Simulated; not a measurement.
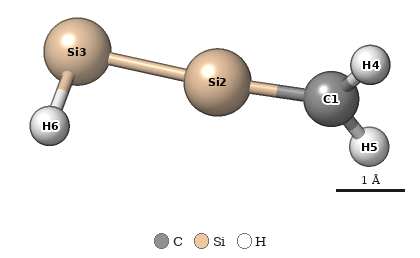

**Figure 1.** The input geometry (ball-and-stick view, seen at a tilt; atoms are numbered from 1 in the order of the input).

# Molecular dynamics, with input and output: CH3Si2 (charge −1) (part 1 of 4)

- system: CH3Si2, charge −1, SMILES [CH2-][Si]#[SiH]
- method: RHF/def2-SVP

It belongs to a series of runs on one base structure; here: dynamics from the start. Figures and captions count atoms from 1; the log counts them from 0 in places.

The input:
```yaml
crystal:
  periodic: [false, false, false]
  atoms:
    - { symbol: C, position_ang: [-0.98566, -0.148593, -1.009734] }
    - { symbol: Si, position_ang: [0.332299, 0.150345, 0.053143] }
    - { symbol: Si, position_ang: [2.080995, 0.634099, 1.238675] }
    - { symbol: H, position_ang: [-1.045468, -1.035703, -1.63606] }
    - { symbol: H, position_ang: [-1.846967, 0.512134, -1.076671] }
    - { symbol: H, position_ang: [1.4648, -0.112282, 2.430646] }
total_charge: -1
basis:
  gaussian: { orbitals: def2-SVP }
hamiltonian:
  xc: hf
md:
  timestep: 0.25
  n_steps: 250
  ensemble: nve
  temperature: 300.0
  initial_velocities: maxwell_boltzmann
  seed: 587582
  masses: [{ species: H, mass: 2.014 }]
scf:
  lower_state_search: "off"
```

Run on 1 thread of Intel Xeon @ 2.50GHz (Skylake/Cascade Lake), 64 GiB of memory available, shared host.

Launched with:
```bash
dft run input.yaml --threads 1 --pin off --max-ram 2048MiB --backend cpu --events-out ev --progress --plain --runs-dir out
```

Output:
```
Engine: dft, x86_64-unknown-linux-gnu
Functional definition: HF
  exchange = exact_x
  correlation = 0
these checks for a lower state are left out or cut short: stability, starts, cluster_reference, orbital_swaps, neighbouring_geometries, increment
673 factors; integrals over basis functions are off by at most 2.6e-4 eV
mean field evaluation 1: about -16792.1460 eV, gradient 1.7e1 eV
mean field evaluation 2: about -16792.1597 eV, gradient 1.7e1 eV
mean field evaluation 4: about -16793.5420 eV, gradient 2.6e0 eV
mean field evaluation 8: about -16793.6000 eV, gradient 1.5e-1 eV
mean field -16793.60029673 eV, -617.1534277938 hartree, gradient 2.0e-6 eV, S^2 0.000000; 0 other end points of the search recorded, 0 dependent functions left out
the calculation of the forces begins
reference -16793.60029673 eV, -617.1534277938 hartree; 19, 19 occupied and 46, 46 virtual orbitals, 673 factors
md step     0: t =     0.00 fs  T =   300.0 K  F+E_penalty+E_count = -16793.60029673 eV  E_kin = 0.155112 eV  conserved = -16793.44518473 eV  (21 SCF iters)
these checks for a lower state are left out or cut short: stability, starts, cluster_reference, orbital_swaps, neighbouring_geometries, increment
673 factors; integrals over basis functions are off by at most 2.6e-4 eV
mean field evaluation 16: about -16793.6001 eV, gradient 2.2e-4 eV
mean field -16793.60007547 eV, -617.1534196625 hartree, gradient 1.7e-6 eV, S^2 0.000000; 0 other end points of the search recorded, 0 dependent functions left out
the calculation of the forces begins
reference -16793.60007547 eV, -617.1534196625 hartree; 19, 19 occupied and 46, 46 virtual orbitals, 673 factors
md step     1: t =     0.25 fs  T =   299.6 K  F+E_penalty+E_count = -16793.60007547 eV  E_kin = 0.154891 eV  conserved = -16793.44518461 eV  (16 SCF iters)
[... from here on the SCF iterations and repeated set-up lines of each step are left out, up to the last step ...]
md step     2: t =     0.50 fs  T =   298.1 K  F+E_penalty+E_count = -16793.59931601 eV  E_kin = 0.154132 eV  conserved = -16793.44518369 eV  (16 SCF iters)
md step     3: t =     0.75 fs  T =   295.6 K  F+E_penalty+E_count = -16793.59803387 eV  E_kin = 0.152852 eV  conserved = -16793.44518201 eV  (16 SCF iters)
md step     4: t =     1.00 fs  T =   292.2 K  F+E_penalty+E_count = -16793.59625651 eV  E_kin = 0.151077 eV  conserved = -16793.44517962 eV  (16 SCF iters)
md step     5: t =     1.25 fs  T =   287.9 K  F+E_penalty+E_count = -16793.59402251 eV  E_kin = 0.148846 eV  conserved = -16793.44517661 eV  (16 SCF iters)
md step     6: t =     1.50 fs  T =   282.8 K  F+E_penalty+E_count = -16793.59138041 eV  E_kin = 0.146207 eV  conserved = -16793.44517307 eV  (16 SCF iters)
md step     7: t =     1.75 fs  T =   277.0 K  F+E_penalty+E_count = -16793.58838720 eV  E_kin = 0.143218 eV  conserved = -16793.44516921 eV  (16 SCF iters)
md step     8: t =     2.00 fs  T =   270.7 K  F+E_penalty+E_count = -16793.58510573 eV  E_kin = 0.139941 eV  conserved = -16793.44516469 eV  (16 SCF iters)
md step     9: t =     2.25 fs  T =   263.9 K  F+E_penalty+E_count = -16793.58160434 eV  E_kin = 0.136444 eV  conserved = -16793.44516033 eV  (16 SCF iters)
md step    10: t =     2.50 fs  T =   256.8 K  F+E_penalty+E_count = -16793.57795248 eV  E_kin = 0.132796 eV  conserved = -16793.44515605 eV  (16 SCF iters)
md step    11: t =     2.75 fs  T =   249.6 K  F+E_penalty+E_count = -16793.57421943 eV  E_kin = 0.129068 eV  conserved = -16793.44515186 eV  (16 SCF iters)
md step    12: t =     3.00 fs  T =   242.4 K  F+E_penalty+E_count = -16793.57047215 eV  E_kin = 0.125324 eV  conserved = -16793.44514794 eV  (17 SCF iters)
md step    13: t =     3.25 fs  T =   235.2 K  F+E_penalty+E_count = -16793.56677307 eV  E_kin = 0.121629 eV  conserved = -16793.44514442 eV  (17 SCF iters)
md step    14: t =     3.50 fs  T =   228.3 K  F+E_penalty+E_count = -16793.56317830 eV  E_kin = 0.118037 eV  conserved = -16793.44514138 eV  (17 SCF iters)
md step    15: t =     3.75 fs  T =   221.6 K  F+E_penalty+E_count = -16793.55973633 eV  E_kin = 0.114597 eV  conserved = -16793.44513888 eV  (17 SCF iters)
md step    16: t =     4.00 fs  T =   215.4 K  F+E_penalty+E_count = -16793.55648702 eV  E_kin = 0.111350 eV  conserved = -16793.44513699 eV  (17 SCF iters)
md step    17: t =     4.25 fs  T =   209.5 K  F+E_penalty+E_count = -16793.55346088 eV  E_kin = 0.108325 eV  conserved = -16793.44513565 eV  (17 SCF iters)
md step    18: t =     4.50 fs  T =   204.1 K  F+E_penalty+E_count = -16793.55067915 eV  E_kin = 0.105544 eV  conserved = -16793.44513483 eV  (17 SCF iters)
md step    19: t =     4.75 fs  T =   199.2 K  F+E_penalty+E_count = -16793.54815407 eV  E_kin = 0.103019 eV  conserved = -16793.44513460 eV  (17 SCF iters)
md step    20: t =     5.00 fs  T =   194.9 K  F+E_penalty+E_count = -16793.54588923 eV  E_kin = 0.100754 eV  conserved = -16793.44513485 eV  (17 SCF iters)
md step    21: t =     5.25 fs  T =   191.0 K  F+E_penalty+E_count = -16793.54388070 eV  E_kin = 0.098745 eV  conserved = -16793.44513550 eV  (17 SCF iters)
md step    22: t =     5.50 fs  T =   187.6 K  F+E_penalty+E_count = -16793.54211809 eV  E_kin = 0.096982 eV  conserved = -16793.44513648 eV  (17 SCF iters)
md step    23: t =     5.75 fs  T =   184.6 K  F+E_penalty+E_count = -16793.54058580 eV  E_kin = 0.095448 eV  conserved = -16793.44513771 eV  (17 SCF iters)
md step    24: t =     6.00 fs  T =   182.0 K  F+E_penalty+E_count = -16793.53926437 eV  E_kin = 0.094125 eV  conserved = -16793.44513909 eV  (17 SCF iters)
md step    25: t =     6.25 fs  T =   179.9 K  F+E_penalty+E_count = -16793.53813176 eV  E_kin = 0.092991 eV  conserved = -16793.44514056 eV  (17 SCF iters)
md step    26: t =     6.50 fs  T =   178.0 K  F+E_penalty+E_count = -16793.53716456 eV  E_kin = 0.092023 eV  conserved = -16793.44514204 eV  (17 SCF iters)
md step    27: t =     6.75 fs  T =   176.4 K  F+E_penalty+E_count = -16793.53633912 eV  E_kin = 0.091196 eV  conserved = -16793.44514347 eV  (17 SCF iters)
md step    28: t =     7.00 fs  T =   175.0 K  F+E_penalty+E_count = -16793.53563244 eV  E_kin = 0.090488 eV  conserved = -16793.44514482 eV  (17 SCF iters)
md step    29: t =     7.25 fs  T =   173.8 K  F+E_penalty+E_count = -16793.53502284 eV  E_kin = 0.089877 eV  conserved = -16793.44514605 eV  (17 SCF iters)
md step    30: t =     7.50 fs  T =   172.8 K  F+E_penalty+E_count = -16793.53449050 eV  E_kin = 0.089343 eV  conserved = -16793.44514714 eV  (17 SCF iters)
md step    31: t =     7.75 fs  T =   171.9 K  F+E_penalty+E_count = -16793.53401772 eV  E_kin = 0.088870 eV  conserved = -16793.44514809 eV  (17 SCF iters)
md step    32: t =     8.00 fs  T =   171.1 K  F+E_penalty+E_count = -16793.53358894 eV  E_kin = 0.088440 eV  conserved = -16793.44514891 eV  (17 SCF iters)
md step    33: t =     8.25 fs  T =   170.3 K  F+E_penalty+E_count = -16793.53319066 eV  E_kin = 0.088041 eV  conserved = -16793.44514961 eV  (16 SCF iters)
md step    34: t =     8.50 fs  T =   169.5 K  F+E_penalty+E_count = -16793.53281115 eV  E_kin = 0.087661 eV  conserved = -16793.44515021 eV  (17 SCF iters)
md step    35: t =     8.75 fs  T =   168.8 K  F+E_penalty+E_count = -16793.53244031 eV  E_kin = 0.087289 eV  conserved = -16793.44515105 eV  (17 SCF iters)
md step    36: t =     9.00 fs  T =   168.1 K  F+E_penalty+E_count = -16793.53206808 eV  E_kin = 0.086917 eV  conserved = -16793.44515156 eV  (17 SCF iters)
md step    37: t =     9.25 fs  T =   167.4 K  F+E_penalty+E_count = -16793.53168567 eV  E_kin = 0.086534 eV  conserved = -16793.44515207 eV  (17 SCF iters)
md step    38: t =     9.50 fs  T =   166.6 K  F+E_penalty+E_count = -16793.53128391 eV  E_kin = 0.086131 eV  conserved = -16793.44515261 eV  (17 SCF iters)
md step    39: t =     9.75 fs  T =   165.8 K  F+E_penalty+E_count = -16793.53085305 eV  E_kin = 0.085700 eV  conserved = -16793.44515319 eV  (17 SCF iters)
md step    40: t =    10.00 fs  T =   164.8 K  F+E_penalty+E_count = -16793.53038248 eV  E_kin = 0.085229 eV  conserved = -16793.44515385 eV  (17 SCF iters)
md step    41: t =    10.25 fs  T =   163.8 K  F+E_penalty+E_count = -16793.52986046 eV  E_kin = 0.084706 eV  conserved = -16793.44515457 eV  (17 SCF iters)
md step    42: t =    10.50 fs  T =   162.7 K  F+E_penalty+E_count = -16793.52927408 eV  E_kin = 0.084119 eV  conserved = -16793.44515536 eV  (17 SCF iters)
md step    43: t =    10.75 fs  T =   161.4 K  F+E_penalty+E_count = -16793.52860932 eV  E_kin = 0.083453 eV  conserved = -16793.44515621 eV  (17 SCF iters)
md step    44: t =    11.00 fs  T =   159.9 K  F+E_penalty+E_count = -16793.52785116 eV  E_kin = 0.082694 eV  conserved = -16793.44515689 eV  (17 SCF iters)
md step    45: t =    11.25 fs  T =   158.3 K  F+E_penalty+E_count = -16793.52698471 eV  E_kin = 0.081827 eV  conserved = -16793.44515776 eV  (17 SCF iters)
md step    46: t =    11.50 fs  T =   156.3 K  F+E_penalty+E_count = -16793.52599469 eV  E_kin = 0.080836 eV  conserved = -16793.44515857 eV  (17 SCF iters)
md step    47: t =    11.75 fs  T =   154.2 K  F+E_penalty+E_count = -16793.52486691 eV  E_kin = 0.079708 eV  conserved = -16793.44515929 eV  (17 SCF iters)
md step    48: t =    12.00 fs  T =   151.7 K  F+E_penalty+E_count = -16793.52358883 eV  E_kin = 0.078429 eV  conserved = -16793.44515985 eV  (17 SCF iters)
md step    49: t =    12.25 fs  T =   148.9 K  F+E_penalty+E_count = -16793.52215057 eV  E_kin = 0.076990 eV  conserved = -16793.44516029 eV  (17 SCF iters)
md step    50: t =    12.50 fs  T =   145.8 K  F+E_penalty+E_count = -16793.52054540 eV  E_kin = 0.075385 eV  conserved = -16793.44516038 eV  (17 SCF iters)
md step    51: t =    12.75 fs  T =   142.4 K  F+E_penalty+E_count = -16793.51877112 eV  E_kin = 0.073611 eV  conserved = -16793.44516017 eV  (17 SCF iters)
md step    52: t =    13.00 fs  T =   138.6 K  F+E_penalty+E_count = -16793.51683042 eV  E_kin = 0.071671 eV  conserved = -16793.44515962 eV  (17 SCF iters)
md step    53: t =    13.25 fs  T =   134.6 K  F+E_penalty+E_count = -16793.51473162 eV  E_kin = 0.069573 eV  conserved = -16793.44515871 eV  (17 SCF iters)
md step    54: t =    13.50 fs  T =   130.2 K  F+E_penalty+E_count = -16793.51248906 eV  E_kin = 0.067332 eV  conserved = -16793.44515740 eV  (17 SCF iters)
md step    55: t =    13.75 fs  T =   125.7 K  F+E_penalty+E_count = -16793.51012334 eV  E_kin = 0.064968 eV  conserved = -16793.44515572 eV  (17 SCF iters)
md step    56: t =    14.00 fs  T =   120.9 K  F+E_penalty+E_count = -16793.50766119 eV  E_kin = 0.062508 eV  conserved = -16793.44515368 eV  (17 SCF iters)
md step    57: t =    14.25 fs  T =   116.0 K  F+E_penalty+E_count = -16793.50513519 eV  E_kin = 0.059984 eV  conserved = -16793.44515132 eV  (17 SCF iters)
md step    58: t =    14.50 fs  T =   111.1 K  F+E_penalty+E_count = -16793.50258308 eV  E_kin = 0.057434 eV  conserved = -16793.44514869 eV  (17 SCF iters)
md step    59: t =    14.75 fs  T =   106.2 K  F+E_penalty+E_count = -16793.50004685 eV  E_kin = 0.054901 eV  conserved = -16793.44514587 eV  (17 SCF iters)
md step    60: t =    15.00 fs  T =   101.4 K  F+E_penalty+E_count = -16793.49757156 eV  E_kin = 0.052429 eV  conserved = -16793.44514295 eV  (16 SCF iters)
md step    61: t =    15.25 fs  T =    96.8 K  F+E_penalty+E_count = -16793.49520396 eV  E_kin = 0.050064 eV  conserved = -16793.44514003 eV  (16 SCF iters)
md step    62: t =    15.50 fs  T =    92.6 K  F+E_penalty+E_count = -16793.49299087 eV  E_kin = 0.047854 eV  conserved = -16793.44513720 eV  (16 SCF iters)
md step    63: t =    15.75 fs  T =    88.7 K  F+E_penalty+E_count = -16793.49097757 eV  E_kin = 0.045843 eV  conserved = -16793.44513457 eV  (16 SCF iters)
md step    64: t =    16.00 fs  T =    85.2 K  F+E_penalty+E_count = -16793.48920613 eV  E_kin = 0.044074 eV  conserved = -16793.44513224 eV  (16 SCF iters)
md step    65: t =    16.25 fs  T =    82.4 K  F+E_penalty+E_count = -16793.48771380 eV  E_kin = 0.042584 eV  conserved = -16793.44513029 eV  (17 SCF iters)
md step    66: t =    16.50 fs  T =    80.1 K  F+E_penalty+E_count = -16793.48653162 eV  E_kin = 0.041403 eV  conserved = -16793.44512882 eV  (17 SCF iters)
md step    67: t =    16.75 fs  T =    78.4 K  F+E_penalty+E_count = -16793.48568311 eV  E_kin = 0.040555 eV  conserved = -16793.44512776 eV  (16 SCF iters)
md step    68: t =    17.00 fs  T =    77.5 K  F+E_penalty+E_count = -16793.48518382 eV  E_kin = 0.040056 eV  conserved = -16793.44512735 eV  (16 SCF iters)
md step    69: t =    17.25 fs  T =    77.2 K  F+E_penalty+E_count = -16793.48504023 eV  E_kin = 0.039913 eV  conserved = -16793.44512749 eV  (16 SCF iters)
md step    70: t =    17.50 fs  T =    77.6 K  F+E_penalty+E_count = -16793.48525004 eV  E_kin = 0.040122 eV  conserved = -16793.44512818 eV  (16 SCF iters)
md step    71: t =    17.75 fs  T =    78.7 K  F+E_penalty+E_count = -16793.48580235 eV  E_kin = 0.040673 eV  conserved = -16793.44512936 eV  (16 SCF iters)
md step    72: t =    18.00 fs  T =    80.4 K  F+E_penalty+E_count = -16793.48667832 eV  E_kin = 0.041547 eV  conserved = -16793.44513097 eV  (16 SCF iters)
md step    73: t =    18.25 fs  T =    82.6 K  F+E_penalty+E_count = -16793.48785216 eV  E_kin = 0.042719 eV  conserved = -16793.44513294 eV  (16 SCF iters)
md step    74: t =    18.50 fs  T =    85.4 K  F+E_penalty+E_count = -16793.48929242 eV  E_kin = 0.044157 eV  conserved = -16793.44513517 eV  (16 SCF iters)
md step    75: t =    18.75 fs  T =    88.6 K  F+E_penalty+E_count = -16793.49096339 eV  E_kin = 0.045826 eV  conserved = -16793.44513757 eV  (16 SCF iters)
md step    76: t =    19.00 fs  T =    92.2 K  F+E_penalty+E_count = -16793.49282673 eV  E_kin = 0.047687 eV  conserved = -16793.44514004 eV  (16 SCF iters)
md step    77: t =    19.25 fs  T =    96.1 K  F+E_penalty+E_count = -16793.49484296 eV  E_kin = 0.049701 eV  conserved = -16793.44514245 eV  (16 SCF iters)
md step    78: t =    19.50 fs  T =   100.2 K  F+E_penalty+E_count = -16793.49697313 eV  E_kin = 0.051828 eV  conserved = -16793.44514478 eV  (16 SCF iters)
md step    79: t =    19.75 fs  T =   104.5 K  F+E_penalty+E_count = -16793.49917997 eV  E_kin = 0.054033 eV  conserved = -16793.44514693 eV  (16 SCF iters)
md step    80: t =    20.00 fs  T =   108.9 K  F+E_penalty+E_count = -16793.50142924 eV  E_kin = 0.056280 eV  conserved = -16793.44514884 eV  (17 SCF iters)
md step    81: t =    20.25 fs  T =   113.2 K  F+E_penalty+E_count = -16793.50369055 eV  E_kin = 0.058540 eV  conserved = -16793.44515048 eV  (17 SCF iters)
md step    82: t =    20.50 fs  T =   117.6 K  F+E_penalty+E_count = -16793.50593800 eV  E_kin = 0.060786 eV  conserved = -16793.44515177 eV  (17 SCF iters)
md step    83: t =    20.75 fs  T =   121.8 K  F+E_penalty+E_count = -16793.50815068 eV  E_kin = 0.062998 eV  conserved = -16793.44515280 eV  (17 SCF iters)
md step    84: t =    21.00 fs  T =   126.0 K  F+E_penalty+E_count = -16793.51031250 eV  E_kin = 0.065159 eV  conserved = -16793.44515354 eV  (17 SCF iters)
md step    85: t =    21.25 fs  T =   130.1 K  F+E_penalty+E_count = -16793.51241222 eV  E_kin = 0.067258 eV  conserved = -16793.44515401 eV  (17 SCF iters)
md step    86: t =    21.50 fs  T =   134.0 K  F+E_penalty+E_count = -16793.51444287 eV  E_kin = 0.069289 eV  conserved = -16793.44515421 eV  (17 SCF iters)
md step    87: t =    21.75 fs  T =   137.8 K  F+E_penalty+E_count = -16793.51640143 eV  E_kin = 0.071247 eV  conserved = -16793.44515427 eV  (16 SCF iters)
md step    88: t =    22.00 fs  T =   141.4 K  F+E_penalty+E_count = -16793.51828783 eV  E_kin = 0.073134 eV  conserved = -16793.44515419 eV  (16 SCF iters)
md step    89: t =    22.25 fs  T =   145.0 K  F+E_penalty+E_count = -16793.52010435 eV  E_kin = 0.074950 eV  conserved = -16793.44515402 eV  (16 SCF iters)
md step    90: t =    22.50 fs  T =   148.3 K  F+E_penalty+E_count = -16793.52185480 eV  E_kin = 0.076701 eV  conserved = -16793.44515381 eV  (16 SCF iters)
md step    91: t =    22.75 fs  T =   151.6 K  F+E_penalty+E_count = -16793.52354372 eV  E_kin = 0.078390 eV  conserved = -16793.44515360 eV  (16 SCF iters)
md step    92: t =    23.00 fs  T =   154.8 K  F+E_penalty+E_count = -16793.52517592 eV  E_kin = 0.080022 eV  conserved = -16793.44515362 eV  (17 SCF iters)
md step    93: t =    23.25 fs  T =   157.8 K  F+E_penalty+E_count = -16793.52675512 eV  E_kin = 0.081602 eV  conserved = -16793.44515350 eV  (17 SCF iters)
md step    94: t =    23.50 fs  T =   160.8 K  F+E_penalty+E_count = -16793.52828465 eV  E_kin = 0.083131 eV  conserved = -16793.44515346 eV  (17 SCF iters)
md step    95: t =    23.75 fs  T =   163.6 K  F+E_penalty+E_count = -16793.52976646 eV  E_kin = 0.084613 eV  conserved = -16793.44515349 eV  (16 SCF iters)
md step    96: t =    24.00 fs  T =   166.4 K  F+E_penalty+E_count = -16793.53120118 eV  E_kin = 0.086048 eV  conserved = -16793.44515360 eV  (16 SCF iters)
md step    97: t =    24.25 fs  T =   169.1 K  F+E_penalty+E_count = -16793.53258819 eV  E_kin = 0.087434 eV  conserved = -16793.44515376 eV  (16 SCF iters)
md step    98: t =    24.50 fs  T =   171.7 K  F+E_penalty+E_count = -16793.53392584 eV  E_kin = 0.088772 eV  conserved = -16793.44515396 eV  (16 SCF iters)
md step    99: t =    24.75 fs  T =   174.2 K  F+E_penalty+E_count = -16793.53521187 eV  E_kin = 0.090058 eV  conserved = -16793.44515423 eV  (16 SCF iters)
md step   100: t =    25.00 fs  T =   176.6 K  F+E_penalty+E_count = -16793.53644329 eV  E_kin = 0.091289 eV  conserved = -16793.44515411 eV  (16 SCF iters)
md step   101: t =    25.25 fs  T =   178.8 K  F+E_penalty+E_count = -16793.53761849 eV  E_kin = 0.092464 eV  conserved = -16793.44515422 eV  (15 SCF iters)
md step   102: t =    25.50 fs  T =   181.0 K  F+E_penalty+E_count = -16793.53873579 eV  E_kin = 0.093582 eV  conserved = -16793.44515424 eV  (15 SCF iters)
md step   103: t =    25.75 fs  T =   183.0 K  F+E_penalty+E_count = -16793.53979517 eV  E_kin = 0.094641 eV  conserved = -16793.44515413 eV  (16 SCF iters)
md step   104: t =    26.00 fs  T =   185.0 K  F+E_penalty+E_count = -16793.54079852 eV  E_kin = 0.095645 eV  conserved = -16793.44515387 eV  (16 SCF iters)
md step   105: t =    26.25 fs  T =   186.8 K  F+E_penalty+E_count = -16793.54174998 eV  E_kin = 0.096597 eV  conserved = -16793.44515343 eV  (16 SCF iters)
md step   106: t =    26.50 fs  T =   188.6 K  F+E_penalty+E_count = -16793.54265631 eV  E_kin = 0.097503 eV  conserved = -16793.44515282 eV  (16 SCF iters)
md step   107: t =    26.75 fs  T =   190.3 K  F+E_penalty+E_count = -16793.54352695 eV  E_kin = 0.098375 eV  conserved = -16793.44515204 eV  (16 SCF iters)
md step   108: t =    27.00 fs  T =   191.9 K  F+E_penalty+E_count = -16793.54437399 eV  E_kin = 0.099223 eV  conserved = -16793.44515111 eV  (16 SCF iters)
md step   109: t =    27.25 fs  T =   193.5 K  F+E_penalty+E_count = -16793.54521198 eV  E_kin = 0.100062 eV  conserved = -16793.44515004 eV  (16 SCF iters)
md step   110: t =    27.50 fs  T =   195.2 K  F+E_penalty+E_count = -16793.54605744 eV  E_kin = 0.100909 eV  conserved = -16793.44514886 eV  (16 SCF iters)
md step   111: t =    27.75 fs  T =   196.9 K  F+E_penalty+E_count = -16793.54692841 eV  E_kin = 0.101781 eV  conserved = -16793.44514767 eV  (16 SCF iters)
md step   112: t =    28.00 fs  T =   198.6 K  F+E_penalty+E_count = -16793.54784351 eV  E_kin = 0.102697 eV  conserved = -16793.44514652 eV  (16 SCF iters)
md step   113: t =    28.25 fs  T =   200.5 K  F+E_penalty+E_count = -16793.54882103 eV  E_kin = 0.103676 eV  conserved = -16793.44514543 eV  (16 SCF iters)
md step   114: t =    28.50 fs  T =   202.6 K  F+E_penalty+E_count = -16793.54987805 eV  E_kin = 0.104734 eV  conserved = -16793.44514449 eV  (16 SCF iters)
md step   115: t =    28.75 fs  T =   204.8 K  F+E_penalty+E_count = -16793.55102924 eV  E_kin = 0.105885 eV  conserved = -16793.44514378 eV  (16 SCF iters)
md step   116: t =    29.00 fs  T =   207.2 K  F+E_penalty+E_count = -16793.55228578 eV  E_kin = 0.107142 eV  conserved = -16793.44514335 eV  (16 SCF iters)
md step   117: t =    29.25 fs  T =   209.9 K  F+E_penalty+E_count = -16793.55365432 eV  E_kin = 0.108511 eV  conserved = -16793.44514327 eV  (16 SCF iters)
md step   118: t =    29.50 fs  T =   212.7 K  F+E_penalty+E_count = -16793.55513604 eV  E_kin = 0.109992 eV  conserved = -16793.44514359 eV  (15 SCF iters)
```

Run time: the run behind this (6 atoms in its input) took 2.9 min of wall time on one thread of Intel Xeon Platinum 8259CL (Skylake/Cascade Lake). The machine was shared, so the time is rough. The program was a development build.
